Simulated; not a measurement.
## Gap series from Pd(111) / 4.0 Å vacuum / Pd(111)

The current across several gaps between the same faces, first Pd(111) / 4.0 Å vacuum / Pd(111).

Program: an electronic-structure code. Level of theory: plane-wave DFT, PBE, PAW files; density and current solved under bias between two reservoirs (Landauer), atoms on ideal sites; PAW set soft_1. Results are calculated unless marked as measured.

**1. Starting point**

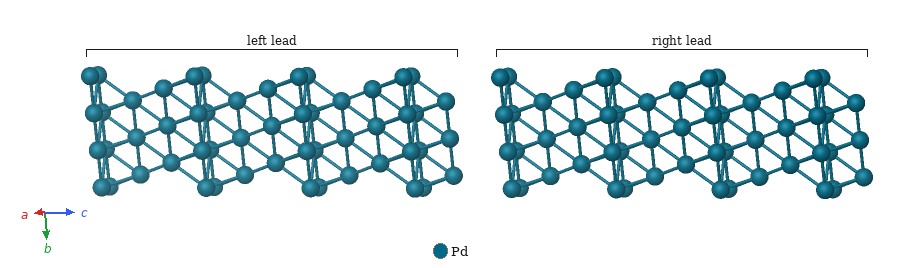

The starting structure, seen from the side, with the c axis across the page (palladium blue). 1×3×1 cells are drawn. Some periodic images of atoms are drawn too.

The cell holds 22 atoms: 22 Pd. Its edges and angles: a = 2.751 Å, b = 2.751 Å, c = 62.916 Å, α = 90.0°, β = 90.0°, γ = 120.0°. It derives from Pd. Regions: left lead, 11 atoms (11 Pd); right lead, 11 atoms (11 Pd). Vacuum lies along c.

**2. The sweep at 4.0 Å**

The density is solved on a 8×8 mesh with one point along the slab's normal, since vacuum closes the cell; the transmission takes a finer 18×18 mesh, because tunnelling weighs small parts of the zone. The current is taken at 300 K, and the energy step of 0.036 eV resolves that Fermi function; the density is filled with the wider smearing of 0.1 eV, which the coarser mesh needs. The outer part of each lead acts as a reservoir.

Input file input.yaml:

```yaml
crystal:
  lattice:
    - [2.7505039575, 0.0, 0.0]
    - [-1.3752519787, 2.3820063004, 0.0]
    - [0.0, 0.0, 62.9155415419]
  atoms:
    - { symbol: Pd, position: [0.0, 0.0, 0.1112602678] }
    - { symbol: Pd, position: [0.3333333333, 0.6666666667, 0.1469553762] }
    - { symbol: Pd, position: [0.6666666667, 0.3333333333, 0.1826504846] }
    - { symbol: Pd, position: [0.0, 0.0, 0.2183455931] }
    - { symbol: Pd, position: [0.3333333333, 0.6666666667, 0.2540407015] }
    - { symbol: Pd, position: [0.6666666667, 0.3333333333, 0.2897358099] }
    - { symbol: Pd, position: [0.0, 0.0, 0.3254309184] }
    - { symbol: Pd, position: [0.3333333333, 0.6666666667, 0.3611260268] }
    - { symbol: Pd, position: [0.6666666667, 0.3333333333, 0.3968211352] }
    - { symbol: Pd, position: [0.0, 0.0, 0.4325162436] }
    - { symbol: Pd, position: [0.3333333333, 0.6666666667, 0.4682113521] }
    - { symbol: Pd, position: [0.0, 0.0, 0.5317886479] }
    - { symbol: Pd, position: [0.3333333333, 0.6666666667, 0.5674837564] }
    - { symbol: Pd, position: [0.6666666667, 0.3333333333, 0.6031788648] }
    - { symbol: Pd, position: [0.0, 0.0, 0.6388739732] }
    - { symbol: Pd, position: [0.3333333333, 0.6666666667, 0.6745690816] }
    - { symbol: Pd, position: [0.6666666667, 0.3333333333, 0.7102641901] }
    - { symbol: Pd, position: [0.0, 0.0, 0.7459592985] }
    - { symbol: Pd, position: [0.3333333333, 0.6666666667, 0.7816544069] }
    - { symbol: Pd, position: [0.6666666667, 0.3333333333, 0.8173495154] }
    - { symbol: Pd, position: [0.0, 0.0, 0.8530446238] }
    - { symbol: Pd, position: [0.3333333333, 0.6666666667, 0.8887397322] }
kpoints:
  mp_grid: { grid: [8, 8, 1] }
hamiltonian:
  xc: pbe
  pseudopotentials: { kind: paw, paw: { folder: soft_1 } }
scf:
  occupations: { method: fermi_dirac, width: 0.1 }
  max_iter: 80
output:
  current_voltage:
    leads: [[4, 5], [15, 16]]
    bias: [0.4, 0.8]
    kmesh: [18, 18]
    de: 0.036
    electrode_ends: [10, 11]
  write_potential: true
  write_density: true
  volumetric_format: npy
  elf: true
```

On the command line:

```bash
> dft run input.yaml --threads 4 --pin off --max-ram 15360MiB --backend cpu --events-out ev --progress --plain --runs-dir out
```

Numbers of over 12 decimals in the logs are rounded to 6 here.

Log:

```text
Engine: dft, aarch64-unknown-linux-gnu
Pseudopotentials: kind: paw
Pseudopotential: Pd, paw, valence charge 18, recommended cutoff 420 eV (normal), soft_1/Pd.paw
Functional definition: PBE
  parameter kappa = 0.804
  parameter beta = 0.066725
  exchange = pbe_x(kappa = kappa, mu = beta*pi^2/3)
  correlation = pbe_c(beta = beta)
Crystal: 22 atoms, lattice volume = 412.205 Å³
Basis set: ecut = 420 eV, 8053 PW (Γ)
Bands: 238, of which v1, the nominal top of the filled ones, is band 198 counted from 1 (197 counted from 0)
Symmetry: 12 space group operations
Space group: P-3m1 (ITA 164), of the structure as read, at distance tolerance 7.4e-5 Å
k-points: 10 of 64
Non-local potential: Pd, projectors of the file, l = 0: 2, l = 1: 2, l = 2: 2, l = 3: 1
PAW form: soft (Blöchl's): semilocal exchange-correlation on the pseudo side does not see the compensation charge
PAW one-centre angular grid: Pd, 590 points (default); XC on 64 Gauss nodes
Initial density: superposition of atomic densities (neutral atoms: chi_scale 0, normalization atom)
Initial wavefunctions: pseudopotential atomic-orbital guess
Functional: x = pbe(κ = 0.804, μ = 0.219515), c = pbe(β = 0.066725)
SCF iter   1: F=—  HF=-153422.548487 eV  |F-HF|=—  |Δ(HF+E_count)|=         —  Δρ=1.40e-1  dr2=1.17e2  ethr=3.10e-3  ⟨swp⟩=5.7  Hψ=9399  notcnv=0  defer=89
preconditioner: auto → LDOS  [metal: Δε(μ)=0.023 eV  Ē_g=7.661 eV  σ=0.100 eV  W_gap=0.06  n_scr=132 (ndim 8)  ℏωp=27.1 eV  f_vac=0.202  D(μ)=46.63/eV (n_scr^D=528)  β→1.0]
SCF iter   2: F=—  HF=-153428.078818 eV  |F-HF|=—  |Δ(HF+E_count)|=    5.53e0  Δρ=1.65e-1  dr2=9.81e1  ethr=3.10e-3  ⟨swp⟩=3.0  Hψ=6231  notcnv=0  defer=166
SCF iter   3: F=—  HF=-153402.179841 eV  |F-HF|=—  |Δ(HF+E_count)|=    2.59e1  Δρ=1.27e-2  dr2=9.12e-1  ethr=3.10e-3  ⟨swp⟩=2.2  Hψ=4923  notcnv=0  defer=235
SCF iter   4: F=—  HF=-153402.196438 eV  |F-HF|=—  |Δ(HF+E_count)|=   1.66e-2  Δρ=4.91e-3  dr2=3.75e-1  ethr=2.30e-4  ⟨swp⟩=2.9  Hψ=4195  notcnv=0  defer=202
SCF iter   5: F=—  HF=-153402.150400 eV  |F-HF|=—  |Δ(HF+E_count)|=   4.60e-2  Δρ=1.70e-3  dr2=3.67e-2  ethr=9.46e-5  ⟨swp⟩=2.2  Hψ=3296  notcnv=0  defer=202
SCF iter   6: F=—  HF=-153402.155266 eV  |F-HF|=—  |Δ(HF+E_count)|=   4.87e-3  Δρ=8.95e-4  dr2=7.11e-3  ethr=9.26e-6  ⟨swp⟩=2.1  Hψ=3287  notcnv=0  defer=202
SCF iter   7: F=—  HF=-153402.154369 eV  |F-HF|=—  |Δ(HF+E_count)|=   8.97e-4  Δρ=3.42e-4  dr2=1.79e-3  ethr=1.79e-6  ⟨swp⟩=2.1  Hψ=3266  notcnv=0  defer=202
SCF iter   8: F=—  HF=-153402.154342 eV  |F-HF|=—  |Δ(HF+E_count)|=   2.68e-5  Δρ=1.61e-4  dr2=2.81e-4  ethr=4.52e-7  ⟨swp⟩=2.0  Hψ=3128  notcnv=0  defer=202
SCF iter   9: F=—  HF=-153402.154354 eV  |F-HF|=—  |Δ(HF+E_count)|=   1.24e-5  Δρ=5.52e-5  dr2=9.37e-5  ethr=7.09e-8  ⟨swp⟩=1.7  Hψ=2714  notcnv=0  defer=202
SCF iter  10: F=—  HF=-153402.155000 eV  |F-HF|=—  |Δ(HF+E_count)|=   6.45e-4  Δρ=2.95e-5  dr2=1.26e-5  ethr=2.37e-8  ⟨swp⟩=1.4  Hψ=2390  notcnv=0  defer=202
SCF iter  11: F=—  HF=-153402.155000 eV  |F-HF|=—  |Δ(HF+E_count)|=   1.44e-7  Δρ=1.39e-5  dr2=2.75e-6  ethr=3.19e-9  ⟨swp⟩=1.8  Hψ=2513  notcnv=0  defer=202
SCF iter  12: F=—  HF=-153402.155000 eV  |F-HF|=—  |Δ(HF+E_count)|=   8.38e-9  Δρ=4.63e-6  dr2=4.22e-7  ethr=6.93e-10  ⟨swp⟩=1.8  Hψ=2679  notcnv=0  defer=202
SCF iter  13: F=-153402.155000 eV  HF=-153402.155000 eV  |F-HF|=6.34e-8  |Δ(HF+E_count)|=   1.04e-8  Δρ=2.36e-6  dr2=6.85e-8  ethr=2.53e-11  ⟨swp⟩=12.9  Hψ=9848  notcnv=0
SCF 1 converged in 13 iterations: F = -153402.155000 eV  dr2 = 6.85e-8
  greatest PAW one-centre occupation: 0.999 electrons in one spin orbital (limit 2), on the Pd atom at site 16 (counted from 0), in its partial waves of l = 0
bias +0 V, iteration  1: dr2 1.82e-1 eV, mean Fermi level 14.3955 eV
bias +0 V, iteration  2: dr2 4.11e-3 eV, mean Fermi level 14.3945 eV
bias +0 V, iteration  3: dr2 2.71e-3 eV, mean Fermi level 14.3962 eV
bias +0 V, iteration  4: dr2 2.45e-4 eV, mean Fermi level 14.3958 eV
bias +0 V, iteration  5: dr2 5.71e-5 eV, mean Fermi level 14.3960 eV
bias +0 V, iteration  6: dr2 6.06e-6 eV, mean Fermi level 14.3960 eV
bias +0 V, iteration  7: dr2 9.74e-7 eV, mean Fermi level 14.3960 eV
bias +0 V, iteration  8: dr2 2.51e-7 eV, mean Fermi level 14.3960 eV
bias +0 V, iteration  9: dr2 4.79e-8 eV, mean Fermi level 14.3960 eV
bias +0.4 V, iteration  1: dr2 1.44e3 eV, mean Fermi level 14.4263 eV
bias +0.4 V, iteration  2: dr2 2.56e2 eV, mean Fermi level 14.3921 eV
bias +0.4 V, iteration  3: dr2 5.85e-1 eV, mean Fermi level 14.4042 eV
bias +0.4 V, iteration  4: dr2 2.98e-1 eV, mean Fermi level 14.3970 eV
bias +0.4 V, iteration  5: dr2 1.09e-2 eV, mean Fermi level 14.3963 eV
bias +0.4 V, iteration  6: dr2 5.71e-4 eV, mean Fermi level 14.3961 eV
bias +0.4 V, iteration  7: dr2 2.25e-3 eV, mean Fermi level 14.3962 eV
bias +0.4 V, iteration  8: dr2 7.12e-4 eV, mean Fermi level 14.3962 eV
bias +0.4 V, iteration  9: dr2 2.48e-6 eV, mean Fermi level 14.3962 eV
bias +0.4 V, iteration 10: dr2 1.82e-6 eV, mean Fermi level 14.3962 eV
bias +0.4 V, iteration 11: dr2 7.20e-6 eV, mean Fermi level 14.3962 eV
bias +0.4 V, iteration 12: dr2 6.19e-7 eV, mean Fermi level 14.3962 eV
bias +0.4 V, iteration 13: dr2 4.74e-8 eV, mean Fermi level 14.3962 eV
bias +0.8 V, iteration  1: dr2 7.87e-2 eV, mean Fermi level 14.3982 eV
bias +0.8 V, iteration  2: dr2 9.31e-2 eV, mean Fermi level 14.3955 eV
bias +0.8 V, iteration  3: dr2 3.23e-2 eV, mean Fermi level 14.3956 eV
bias +0.8 V, iteration  4: dr2 1.34e-2 eV, mean Fermi level 14.3956 eV
bias +0.8 V, iteration  5: dr2 3.01e-3 eV, mean Fermi level 14.3955 eV
bias +0.8 V, iteration  6: dr2 1.64e-4 eV, mean Fermi level 14.3953 eV
bias +0.8 V, iteration  7: dr2 4.22e-4 eV, mean Fermi level 14.3959 eV
bias +0.8 V, iteration  8: dr2 1.71e-5 eV, mean Fermi level 14.3957 eV
bias +0.8 V, iteration  9: dr2 1.02e-5 eV, mean Fermi level 14.3956 eV
bias +0.8 V, iteration 10: dr2 1.41e-5 eV, mean Fermi level 14.3956 eV
bias +0.8 V, iteration 11: dr2 3.81e-6 eV, mean Fermi level 14.3956 eV
bias +0.8 V, iteration 12: dr2 2.07e-7 eV, mean Fermi level 14.3956 eV
bias +0.8 V, iteration 13: dr2 7.55e-7 eV, mean Fermi level 14.3956 eV
bias +0.8 V, iteration 14: dr2 5.92e-8 eV, mean Fermi level 14.3956 eV
transmission: 115 of 1147 steps passed
transmission: 230 of 1147 steps passed
[...]
transmission: 1221 of 1221 steps passed
WARN: The output density's exchange-correlation potential varies sharply where the density is thin. Do not read a vacuum level from v_tot or v_xc, or from such a field of the output density. On a cell that repeats whose density bears no net charge and no dipole along the vacuum's axis use v_es (v_loc + v_h of the components); under efield.dipole_correction with no amplitude use v_es + v_field, which holds any externa [...]
SCF converged after 13 iterations
Free energy (F): -153402.155000 eV
Harris-Foulkes:  -153402.155000 eV  (|F-HF|=6.34e-8)
Internal energy: -153400.775448 eV  (E = F + TS)
E sigma→0 (E₀):  -153401.465224 eV
Entropy (-TS):   -1.379551 eV (-62.707 meV/atom)
Fermi energy:    14.392144 eV
--- Per-component energies (eV) ---
  E_band       = -5139.748902
  E_kinetic    = 9874.167996
  E_local      = -738093.338970  (includes V_loc(G=0)·N_el)
  E_nonlocal   = 8157.026891
  E_hartree    = 364081.835811
  E_xc         = -3047.217632
  E_vxc        = -3853.594657  (∫ρ·V_xc dr)
  E_paw        = -83840.172217  (= ΣΔE_a)
  E_vpaw       = -9387.729378  (= ΣTr[D̂ρ^β])
  E_aug_tail   = 0.005306  (compensation charges beyond the density's cutoff)
  E_ewald      = 289466.917367
  E_smearing   = -1.379551  (= −TS)
  E_closure    = -0.000000  (closes the sum)
  Σ components = -153402.155000   (vs F -153402.155000, Δ=0.00e0)
--- Band table (eV; the first three rows and the last of 10) ---
  k-point 0: bands = [... 194 lower, 13.5722, 13.6460, 13.6460, 13.6475, 13.6475, 13.8536, 13.8872, 13.8872, ... 36 higher]
  k-point 1: bands = [... 194 lower, 13.3888, 13.4599, 13.4615, 13.5340, 13.6677, 13.6696, 13.6934, 13.8514, ... 36 higher]
  k-point 2: bands = [... 194 lower, 13.5962, 13.5977, 13.7198, 13.7218, 13.7913, 13.9273, 13.9282, 13.9308, ... 36 higher]
  k-point 9: bands = [... 194 lower, 14.3313, 14.3314, 14.3438, 14.3462, 19.2121, 19.2124, 19.2684, 19.2701, ... 36 higher]
--- Current–voltage curve ---
  leads      : [4, 5] from 7.00 to 29.46 and [15, 16] from 33.46 to 55.92 Å, reservoirs outside 21.29 and 41.62
  electrodes : end at 29.46 and 33.46 Å
  density    : 278 bands, filled at a thermal energy of 1.000e-1 eV; current at 300 K
  bias (V)   current (A)   every other point   every other energy   edges, levels   drop (V)   electrons moved   misfit (meV)   iterations
        +0      0.0000e0            0.0000e0             0.0000e0        0.0000e0     +0.000            0.00e0           24.4   9
      +0.4     6.7830e-6           6.8576e-6            6.7926e-6       7.9474e-9     +0.374           6.79e-3           25.5   13
      +0.8     1.3610e-5           1.3820e-5            1.3607e-5       6.5950e-9     +0.743           1.32e-2           26.6   14
  At 0 V the conductance is 1.6837e-5 S, 2.5699e14 S/m².
```

Wall time 6.4 min (4 threads of Arm Neoverse V2, shared host); peak memory 3.6 GiB.

Numbers from this step:

```
free energy                               : -153402.1550 eV
energy at zero smearing                   : -153401.4652 eV
Fermi energy                              : 14.39 eV
conductance at 0 V                        : 2.57e14 S/m²
conductance at 0 V per cell               : 0.2173 G₀
current at 0.4 V                          : 6.78e-6 A
voltage drop at 0.4 V                     : 0.3736 V
current at 0.8 V                          : 1.36e-5 A
voltage drop at 0.8 V                     : 0.7432 V
cell area                                 : 6.552 Å²
I/V at the lowest positive bias, per cell : 0.2189 G₀
```

Cell area 6.552 Å². The current through one cell, I by bias:

```
bias (V)  current through one cell, I (μA)
   0.000                                 0
   0.400                              6.78
   0.800                              13.6
```

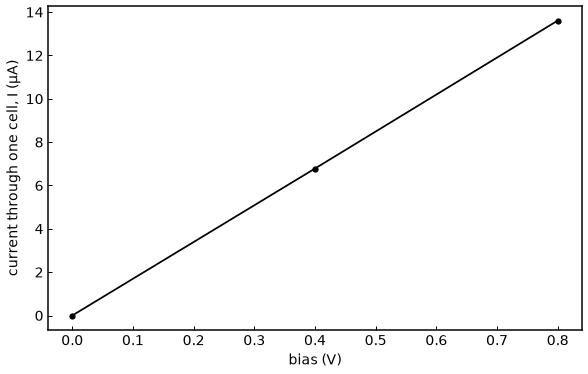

Current through one cell, I against bias.

Curves for up to five of the biases; the window between the two Fermi levels is ±V/2. Table of transmission per spin, zone mean by energy, zero at the mean Fermi level; read off at these points:

```
energy (eV)    0 V  0.4 V  0.8 V
     -0.684      -      -  0.291
     -0.576      -      -  0.336
     -0.468      -  0.329  0.289
     -0.360      -  0.289  0.279
     -0.252  0.354  0.287  0.228
     -0.144  0.301  0.251  0.204
     -0.036  0.228  0.222  0.215
      0.000  0.210  0.217  0.214
      0.036  0.209  0.205  0.212
      0.144  0.192  0.195  0.223
      0.252  0.192  0.192  0.213
      0.360      -  0.196  0.207
      0.468      -  0.200  0.200
      0.576      -      -  0.201
      0.684      -      -  0.206
```

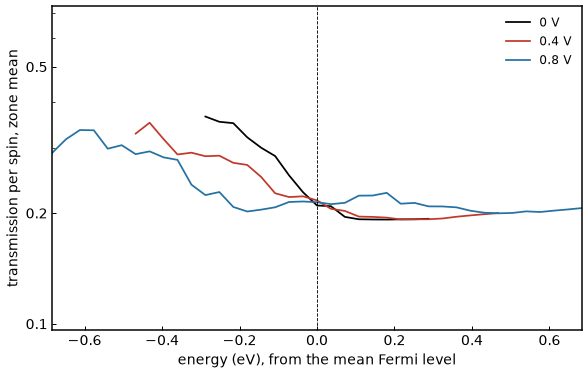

Transmission per spin, zone mean, plotted against energy.

Table of open channels of the leads at 0 V, zone mean by energy, zero at the Fermi level:

```
energy (eV)  channels left  channels right
     -0.288           1.98            1.98
     -0.252           2.13            2.13
     -0.216           2.02            2.02
     -0.180           1.94            1.94
     -0.144           1.83            1.83
     -0.108           1.81            1.81
     -0.072           1.59            1.59
     -0.036           1.43            1.43
      0.000           1.30            1.30
      0.036           1.02            1.02
      0.072           1.04            1.04
      0.108          0.910           0.910
      0.144          0.910           0.910
      0.180          0.781           0.781
      0.216          0.651           0.651
      0.252          0.568           0.568
      0.288          0.485           0.485
```

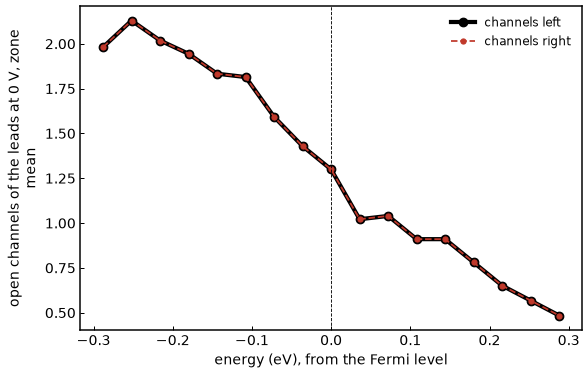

Open channels of the leads at 0 V, zone mean, plotted against energy.

Hartree potential energy less that at 0 V, planar mean against z:

```
z (Å)  0.4 V (eV)  0.8 V (eV)
  0.0     -0.0026     -5.5e-4
  2.5      0.0887       0.182
  5.0       0.177       0.358
  7.5       0.200       0.399
 10.0       0.198       0.397
 12.5       0.194       0.388
 15.0       0.190       0.378
 17.5       0.187       0.372
 20.0       0.188       0.372
 22.5       0.193       0.384
 25.0       0.196       0.387
 27.5       0.192       0.381
 30.0       0.178       0.343
 32.5      -0.155      -0.304
 35.0      -0.182      -0.363
 37.5      -0.188      -0.375
 40.0      -0.192      -0.384
 42.5      -0.194      -0.389
 45.0      -0.193      -0.386
 47.5      -0.192      -0.385
 50.0      -0.194      -0.388
 52.5      -0.197      -0.395
 55.0      -0.200      -0.400
 57.5      -0.189      -0.378
 60.0      -0.109      -0.213
 62.5     -0.0178     -0.0308
```

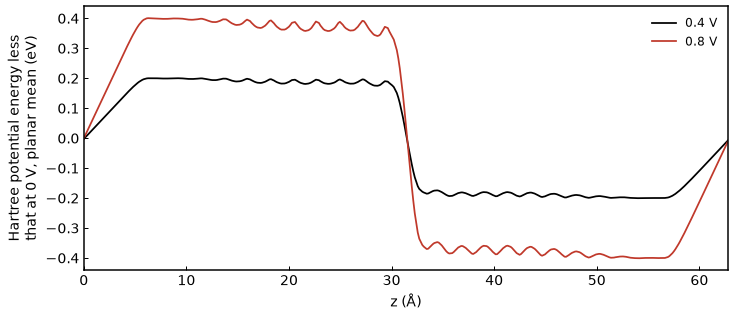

Hartree potential energy less that at 0 V, planar mean against z.

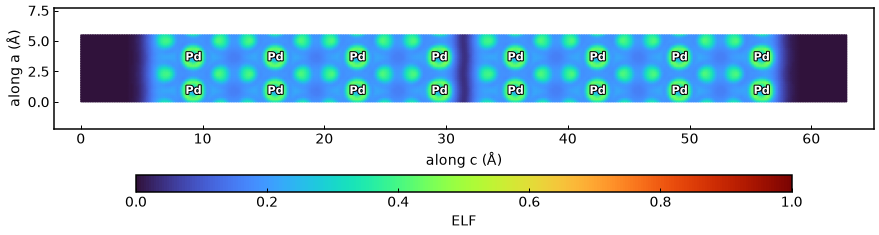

ELF in the ca plane at fractional y = 0.667, with atoms of Pd within 0.2 Å of it. It is the smooth field of the valence electrons, not physical close to the nuclei.

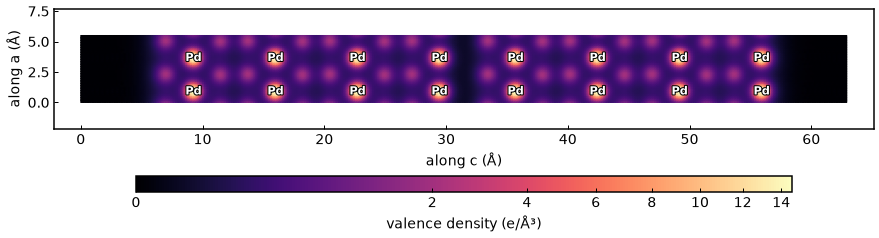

Valence density in the ca plane at fractional y = 0.667, with atoms of Pd within 0.2 Å of it. It is the smooth field of the valence electrons, not physical close to the nuclei. The colour scale is stretched toward low values.

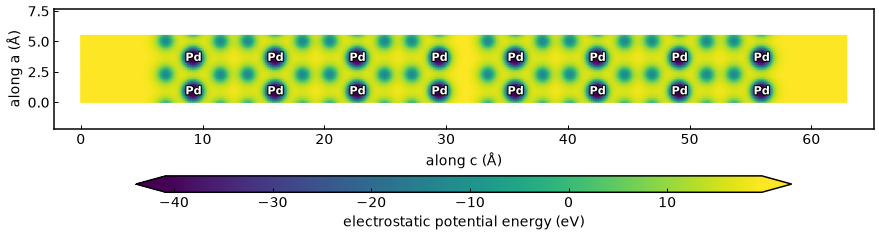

Electrostatic potential energy in the ca plane at fractional y = 0.667, with atoms of Pd within 0.2 Å of it. With pseudopotentials it is smooth inside the atoms' cores, unlike the true potential.

I/V at 0.4 V is 0.2189 G0 per cell.

By hand: at 0.8 V the transmission averages 0.220 per spin between −V/2 and V/2, so I ≈ G0 T V = 7.748×10⁻⁵ S × 0.220 × 0.8 V = 1.4e-5 A, against 1.4e-5 A from the program's sum.

[end of part 1 of 2]

[Logs are printed without paths, hosts, clocks, repeated set-up lines and the standing remarks that a program may print on its own settings, such as how far it seeks lower states.]

[Hosts, paths, dates, database ids (printed as entryN), source tags and the programs' standing remarks are cut or masked in the printed files.]
